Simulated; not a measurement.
Input file:

```
crystal:
  periodic: [false, false, false]
  atoms:
    - {symbol: N, position_ang: [2.193470, -0.758660, 0.984262]}
    - {symbol: C, position_ang: [1.194033, -0.416713, 0.530831]}
    - {symbol: Ge, position_ang: [-0.450240, 0.145766, -0.215143]}
    - {symbol: F, position_ang: [-1.471954, -1.183167, -0.466178]}
    - {symbol: F, position_ang: [-0.193032, 0.914385, -1.703784]}
    - {symbol: F, position_ang: [-1.230278, 1.234388, 0.823812]}
basis:
  gaussian: {orbitals: def2-TZVPP}
hamiltonian: {xc: pbe0, dispersion: d4}
output: {orbitals: {seedname: orbitals}}
```

Command:

```sh
dft run in.yaml --threads 4 --pin off --events-out ev --progress --plain --max-ram 10444MiB
```

Geometry: PBE0-D4/def2-TZVP.

Level of theory: RKS PBE0-D4/def2-TZVPP.

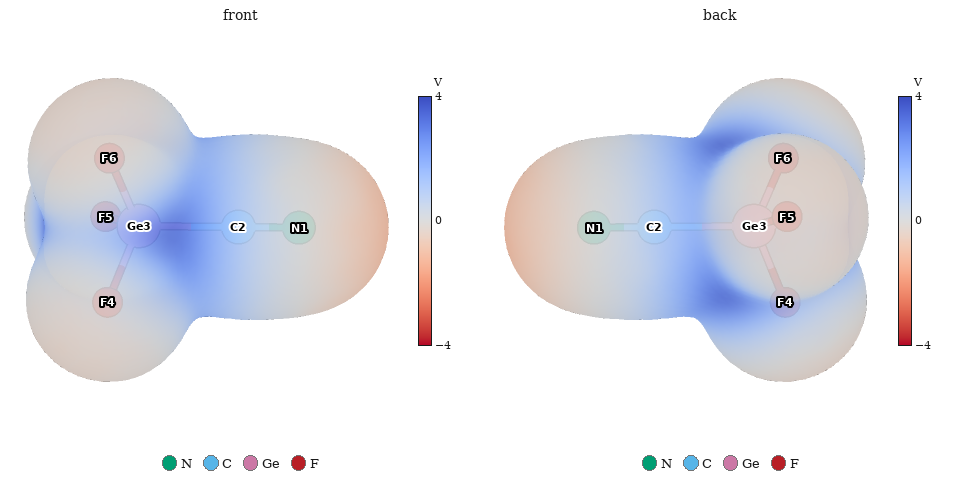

CF3GeN (SMILES N#[C][Ge]([F])([F])[F]). The molecular electrostatic potential painted on the density surface at 0.002 e/bohr³, seen from the front and from behind; red is negative and blue positive.

> Describe the electrostatic potential map.

The most negative region (about −1.0 V, or −23 kcal/mol for a unit charge) lies over N1, the most positive (about +3.1 V, or +71 kcal/mol for a unit charge) over Ge3. N1 is a likely acceptor of a hydrogen bond.

Cost: a run of the PBE0-D4/def2-TZVPP single point behind this (6 atoms in its input) needed 1.6 s of wall time on 4 threads of Arm Neoverse V2. The host was shared, and the program was a development build.
